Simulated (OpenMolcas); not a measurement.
# CuF: excited-state calculation (part 1 of 3)

- system: CuF
- method: CASSCF/ANO-RCC-VDZ, DKH2 (OpenMolcas 26.06)

The geometry comes from this level: PBE0-D4/def2-TZVP.

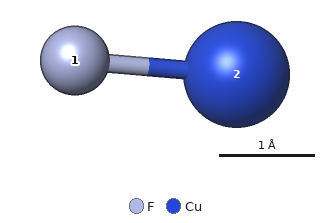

The structure as given in the input (ball-and-stick view, seen at a tilt; atoms are numbered from 1 in the order of the input). Sticks mark near contacts. Bond lengths as drawn: Cu–F 1.76 Å.

### Input
```
>>> EXPORT MOLCAS_PRINT=2

&GATEWAY
  BASISSET
  F.ANO-RCC-MB....
  F1 0.751010 -0.268940 0.377080 angstrom
  End of Basis
  BASISSET
  Cu.ANO-RCC-MB....
  Cu2 -0.751010 0.268940 -0.377080 angstrom
  End of Basis

&SEWARD
  RELATIVISTIC
  R02E00

&RASSCF
  FILEORB
  $CurrDir/step1.ScfOrb
  SPIN
  1
  NACTEL
  4 0 0
  INACTIVE
  17
  RAS2
  4
  CIROOT
  2 2 1
  ORBLISTING
  Nothing
>>> COPY $Project.RunFile RUNFIL1
>>> COPY $Project.RasOrb INPORB

&GATEWAY
  BASISSET
  F.ANO-RCC-VDZ....
  F1 0.751010 -0.268940 0.377080 angstrom
  End of Basis
  BASISSET
  Cu.ANO-RCC-VDZ....
  Cu2 -0.751010 0.268940 -0.377080 angstrom
  End of Basis
  RICD

&SEWARD
  RELATIVISTIC
  R02E00
>>> COPY $Project.RunFile RUNFIL2

&EXPBAS

&RASSCF
  FILEORB
  $Project.ExpOrb
  SPIN
  1
  NACTEL
  4 0 0
  INACTIVE
  17
  RAS2
  4
  CIROOT
  2 2 1
  ORBLISTING
  Nothing
```

Launched with:
```bash
export MOLCAS_MEM=1860
pymolcas step2.inp > step2.log
```

### What the program printed
```
--- Start Module: gateway ---

                                              &GATEWAY

                       available to each process: 1.9 GB of memory, 1 thread

++    Symmetry information:
      ---------------------

                    Character Table for C1

                             E
                    a        1  x, y, xy, Rz, z, xz, Ry, yz, Rx, I
--

++    Basis set information:
      ----------------------

      Basis set label: F.ANO-RCC...2S1P.

      Electronic valence basis set:
      ------------------
      Associated Effective Charge   9.000000 au
      Associated Actual Charge      9.000000 au
      Nuclear Model: Point charge

      Shell  nPrim  nBasis  Cartesian Spherical Contaminant
         s      14       2        X
         p       9       1        X

      Basis set label: CU.ANO-RCC...4S3P1D.

      Electronic valence basis set:
      ------------------
      Associated Effective Charge  29.000000 au
      Associated Actual Charge     29.000000 au
      Nuclear Model: Point charge

      Shell  nPrim  nBasis  Cartesian Spherical Contaminant
         s      21       4        X
         p      15       3        X
         d      10       1                 X
--

++    Molecular structure info:
      -------------------------

                    ************************************************
                    **** Cartesian Coordinates / bohr, angstrom ****
                    ************************************************

     Center  Label                x              y              z                     x              y              z
        1      F1               1.419203      -0.508223       0.712578              0.751010      -0.268940       0.377080
        2      CU2             -1.419203       0.508223      -0.712578             -0.751010       0.268940      -0.377080
--

            Nuclear Potential Energy             78.26594492 au

--- Stop Module: gateway /rc=_RC_ALL_IS_WELL_ ---

--- Start Module: seward ---

                                              &SEWARD

                       available to each process: 1.9 GB of memory, 1 thread

               SEWARD will generate:
                  Multipole Moment integrals up to order  2
                  Kinetic Energy integrals
                  Nuclear Attraction integrals (point charge)
                  One-Electron Hamiltonian integrals
                  Velocity integrals
                  Relativistic Douglas-Kroll-Hess integrals:
                    - Parametrization         : EXP
                    - DKH order of Hamiltonian: 2
                    - DKH order of Properties : 0
                         - multipole moment operators
                         - electric potential operators
                         - contact operators
                  Orbital angular momentum around ( -0.7610   0.2725  -0.3821 )
                  Velocity quadrupole around ( -0.7610   0.2725  -0.3821 )
                  Atomic mean-field integrals
                  Two-Electron Repulsion integrals

                   Integrals are discarded if absolute value <: 1.00E-14
                   Integral cutoff threshold is set to       <: 1.00E-16

            Nuclear Potential Energy             78.26594492 au

      Basis set specifications :
      Symmetry species         a
      Basis functions           23

--- Stop Module: seward /rc=_RC_ALL_IS_WELL_ ---
--- Module seward spent 1 second ---

--- Start Module: rasscf ---

                                              &RASSCF

                       available to each process: 1.9 GB of memory, 1 thread

      Header of the ONEINT file:
      --------------------------

      OrdInt status: non-squared

      Cartesian coordinates in angstrom:
      -----------------------------------------------------
      No.  Label        X            Y            Z
      -----------------------------------------------------
       1   F1         0.75101000  -0.26894000   0.37708000
       2   CU2       -0.75101000   0.26894000  -0.37708000
      -----------------------------------------------------
      Nuclear repulsion energy =   78.26594492

++    Wave function specifications:
      -----------------------------

      Number of closed shell electrons          34
      Number of electrons in active shells       4
      Max number of holes in RAS1 space          0
      Max nr of electrons in RAS3 space          0
      Number of inactive orbitals               17
      Number of active orbitals                  4
      Number of secondary orbitals               2
      Spin quantum number                      0.0
      State symmetry                             1
--

++    Orbital specifications:
      -----------------------

      Symmetry species                           1
                                                 a
      Frozen orbitals                            0
      Inactive orbitals                         17
      Active orbitals                            4
      RAS1 orbitals                              0
      RAS2 orbitals                              4
      RAS3 orbitals                              0
      Secondary orbitals                         2
      Deleted orbitals                           0
      Number of basis functions                 23
--

++    CI expansion specifications:
      ----------------------------

      Number of CSFs                            20
      Number of spin combinations               21
      Number of determinants                    36
      Number of root(s) required                 2
      Root chosen for geometry opt.              2
      CI roots used                              1     2
      weights                                0.500 0.500
      highest root included in the CI            2
      max. size of the explicit Hamiltonian     20
--

++    Optimization specifications:
      ----------------------------

      RASSCF algorithm: Conventional
      Maximum number of macro iterations       200
      Maximum number of SX iterations          100
      Threshold for RASSCF energy            1.000E-08
      Threshold for max MO rotation          1.000E-01
      Threshold for max BLB element          1.000E-04
      Level shift parameter                  5.000E-01
      Make Quasi-Newton update
--

      The MO-coefficients are taken from the file:
      step1.ScfOrb
      Title: SCF orbitals

      Total molecular charge    0.00

      ************************************************************************************************************************
      *                                            Wave function control section                                             *
      ************************************************************************************************************************

                                         RASSCF iterations: Energy and convergence statistics
                                         ----------------------------------------------------

          iter iter root      energy       change     param      element    value   shift minimum  type update hh:mm:ss
 Nr of preliminary CI iterations:   1
      Total energies have been shifted. Add                -1000.00 au
        1   1   13    0  -752.57450327    0.00E+00   6.14E-01*  14  19 1  3.36E-02*  0.16   0.00    SX    NO    0:00:00
        2   1   15    0  -752.58627041   -1.18E-02* -7.21E-02   14  19 1  2.24E-02*  0.19   0.00    SX    NO    0:00:00
        3   1   10    0  -752.59014052   -3.87E-03* -6.46E-02   14  19 1  1.98E-02*  0.19   0.00    SX    NO    0:00:00
        4   1    9    0  -752.59288956   -2.75E-03* -5.68E-02   14  19 1  1.72E-02*  0.20   0.00    SX    NO    0:00:00
        5   1    8    0  -752.59497797   -2.09E-03* -1.81E-01*  14  19 1  1.47E-02*  0.21   2.50    QN   YES    0:00:00
        6   1    7    0  -752.59891149   -3.93E-03*  5.69E-02   14  19 1  3.13E-03*  0.23   1.20    QN   YES    0:00:00
        7   1    7    0  -752.59909386   -1.82E-04* -4.28E-02   11  23 1  1.97E-03*  0.23   1.04    QN   YES    0:00:00
        8   1    7    0  -752.59913122   -3.74E-05* -5.41E-02   12  21 1  9.00E-04*  0.23   2.50    LS   YES    0:00:00
        9   1    8    0  -752.59916180   -3.06E-05* -6.52E-02   11  23 1 -1.28E-03*  0.23   2.48    LS   YES    0:00:00
       10   1    8    0  -752.59917673   -1.49E-05* -5.63E-02   11  23 1 -3.47E-03*  0.23   1.18    QN   YES    0:00:00
       11   1    8    0  -752.59919802   -2.13E-05* -6.86E-02   11  23 1 -2.17E-03*  0.23   2.50    LS   YES    0:00:00
       12   1    8    0  -752.59921145   -1.34E-05* -4.44E-02   17  22 1 -9.04E-04*  0.23   1.45    QN   YES    0:00:00
       13   1    8    0  -752.59921886   -7.41E-06* -2.48E-02   17  22 1 -7.22E-04*  0.23   1.60    QN   YES    0:00:00
       14   1    7    0  -752.59922204   -3.19E-06* -9.31E-03   11  23 1  4.12E-04*  0.23   1.42    QN   YES    0:00:00
       15   1    7    0  -752.59922329   -1.25E-06* -5.53E-03   15  19 1 -2.57E-04*  0.23   1.72    QN   YES    0:00:00
       16   1    7    0  -752.59922435   -1.06E-06* -3.98E-03   17  22 1  2.42E-04*  0.23   1.87    QN   YES    0:00:00
       17   1    7    0  -752.59922558   -1.23E-06* -6.15E-03   17  22 1  3.61E-04*  0.23   2.07    QN   YES    0:00:00
       18   1    7    0  -752.59922712   -1.54E-06* -5.58E-03   13  21 1 -4.01E-04*  0.23   1.80    QN   YES    0:00:00
       19   1    7    0  -752.59922827   -1.15E-06* -5.91E-03   13  21 1 -2.99E-04*  0.23   1.54    QN   YES    0:00:00
       20   1    6    0  -752.59922871   -4.32E-07*  2.30E-03   13  21 1 -1.19E-04*  0.23   1.31    QN   YES    0:00:00
       21   1    6    0  -752.59922878   -7.15E-08* -6.48E-04   13  22 1 -2.77E-05   0.23   1.23    QN   YES    0:00:00
       22   1    5    0  -752.59922879   -7.72E-09  -2.15E-04   11  23 1  1.60E-05   0.23   1.27    QN   YES    0:00:00
      Convergence after 22 iterations
       23   1    5    0  -752.59922879   -1.09E-09  -2.15E-04    9  21 1  6.27E-06   0.23   1.27    QN   YES    0:00:00

      ************************************************************************************************************************
                                                      Wave function printout:
                       occupation of active orbitals, and spin coupling of open shells (u,d: Spin up or down)
      ************************************************************************************************************************

      Note: transformation to natural orbitals
      has been made, which may change the order of the CSFs.

      printout of CI-coefficients larger than  0.05 for root  1
      energy=   -1752.642683
      conf/sym  1111     Coeff  Weight
             1  2200  -0.92681 0.85897
             2  2ud0   0.37094 0.13760

      printout of CI-coefficients larger than  0.05 for root  2
      energy=   -1752.555774
      conf/sym  1111     Coeff  Weight
             1  2200   0.37136 0.13791
             2  2ud0   0.92685 0.85906

      Natural orbitals and occupation numbers for root  1
      sym 1:   1.998365   1.981975   0.017160   0.002501

      Natural orbitals and occupation numbers for root  2
      sym 1:   1.998631   1.493254   0.505562   0.002552

      ************************************************************************************************************************
      *                                                    Final results                                                     *
      ************************************************************************************************************************

++    Final optimization conditions:
      ------------------------------

      Average CI energy                           -1752.59922879
      RASSCF energy for state  2                  -1752.55577412
      Super-CI energy                                -0.00000000
      RASSCF energy change                           -0.00000000
      Max change in MO coefficients               1.653E-04
      Max non-diagonal density matrix element    -2.149E-04
      Maximum BLB matrix element                  6.271E-06
      (orbital pair   9,  21 in symmetry   1)
      Norm of electronic gradient            7.957E-02
--

      Final state energy(ies):
      ------------------------

::    RASSCF root number  1 Total energy:  -1752.64268346
::    RASSCF root number  2 Total energy:  -1752.55577412
      Von Neumann Entropy (Root   1) =  0.08508

      Mulliken population analysis for root number:  1
      -----------------------------------------------

++    Molecular charges:
      ------------------

      Mulliken charges per centre
      ---------------------------

                F1      CU2
      Total    9.5969 28.4031

      N-E     -0.5969  0.5969

      Total electronic charge=   38.000000

      Total            charge=   -0.000000
--

      Expectation values of various properties for root number:  1
      -----------------------------------------------------------

++    Molecular properties:
      ---------------------

      Charge (e):
                      =   -0.0000
      Dipole Moment (debye):
      Origin of the operator (angstrom)=   -0.4027    0.1442   -0.2022
                   X= -4.7711E+00               Y=  1.7085E+00               Z= -2.3955E+00           Total=  5.6054E+00
      Quadrupole Moment (debye*angstrom):
      Origin of the operator (angstrom)=   -0.4027    0.1442   -0.2022
                  XX= -1.8668E+01              XY=  6.0859E-01              XZ= -8.1804E-01              YY= -1.7142E+01
                  YZ=  3.2481E-01              ZZ= -1.7436E+01
      In traceless form (debye*angstrom)
                  XX= -1.3792E+00              XY=  9.1289E-01              XZ= -1.2271E+00              YY=  9.1011E-01
                  YZ=  4.8722E-01              ZZ=  4.6912E-01
--

      LoProp population analysis for root number:  1
      -----------------------------------------------

++    LoProp analysis:
      ----------------

++    Static properties:
      ------------------

      LoProp Charges per center

                   F1       CU2
      Nuclear      9.0000  29.0000
      Electronic  -9.6844 -28.3156

      Total       -0.6844   0.6844
--

      Natural Bond Order analysis for root number:  1

++    Natural Bond Order analysis
      ---------------------------
      Based on LoProp computed density
      -------------------------------------------------------------------------------------
      Atom A       Atom B       Bond Order
      -------------------------------------------------------------------------------------
      NBO located      1.000 non-bonded electrons on atom F1
      NBO located      1.004 non-bonded electrons on atom F1
      NBO located      1.010 non-bonded electrons on atom CU2
      NBO located      1.006 non-bonded electrons on atom CU2
      NBO located      0.996 non-bonded electrons on atom CU2
      NBO located      0.998 non-bonded electrons on atom CU2
      NBO located      0.999 non-bonded electrons on atom CU2
      NBO located      1.000 non-bonded electrons on atom CU2
      NBO located      1.000 non-bonded electrons on atom CU2
      NBO located      1.000 non-bonded electrons on atom CU2
      NBO located      1.000 non-bonded electrons on atom CU2
      NBO located      1.000 non-bonded electrons on atom CU2
      NBO located      1.000 non-bonded electrons on atom CU2
      The remaining    6.157 electrons are to be considered as diffuse
--

--

      Von Neumann Entropy (Root   2) =  0.82952

      Mulliken population analysis for root number:  2
      -----------------------------------------------

++    Molecular charges:
      ------------------

      Mulliken charges per centre
      ---------------------------

                F1      CU2
      Total    9.6576 28.3424

      N-E     -0.6576  0.6576

      Total electronic charge=   38.000000

      Total            charge=   -0.000000
--

      Expectation values of various properties for root number:  2
      -----------------------------------------------------------

++    Molecular properties:
      ---------------------

      Charge (e):
                      =   -0.0000
      Dipole Moment (debye):
      Origin of the operator (angstrom)=   -0.4027    0.1442   -0.2022
                   X= -2.5830E+00               Y=  9.2497E-01               Z= -1.2969E+00           Total=  3.0347E+00
      Quadrupole Moment (debye*angstrom):
      Origin of the operator (angstrom)=   -0.4027    0.1442   -0.2022
                  XX= -2.4424E+01              XY=  2.3739E+00              XZ= -3.3768E+00              YY= -1.8706E+01
                  YZ=  1.1654E+00              ZZ= -1.9413E+01
      In traceless form (debye*angstrom)
                  XX= -5.3643E+00              XY=  3.5609E+00              XZ= -5.0652E+00              YY=  3.2121E+00
                  YZ=  1.7482E+00              ZZ=  2.1522E+00
--

      LoProp population analysis for root number:  2
      -----------------------------------------------

++    LoProp analysis:
      ----------------

++    Static properties:
      ------------------

      LoProp Charges per center

                   F1       CU2
      Nuclear      9.0000  29.0000
      Electronic  -9.7955 -28.2045

      Total       -0.7955   0.7955
--
```

The OpenMolcas run behind this (2 atoms in its input) took 8.4 s (wall time) on one thread of Intel Xeon Platinum 8375C (Ice Lake). The host was shared, so the time is rough.
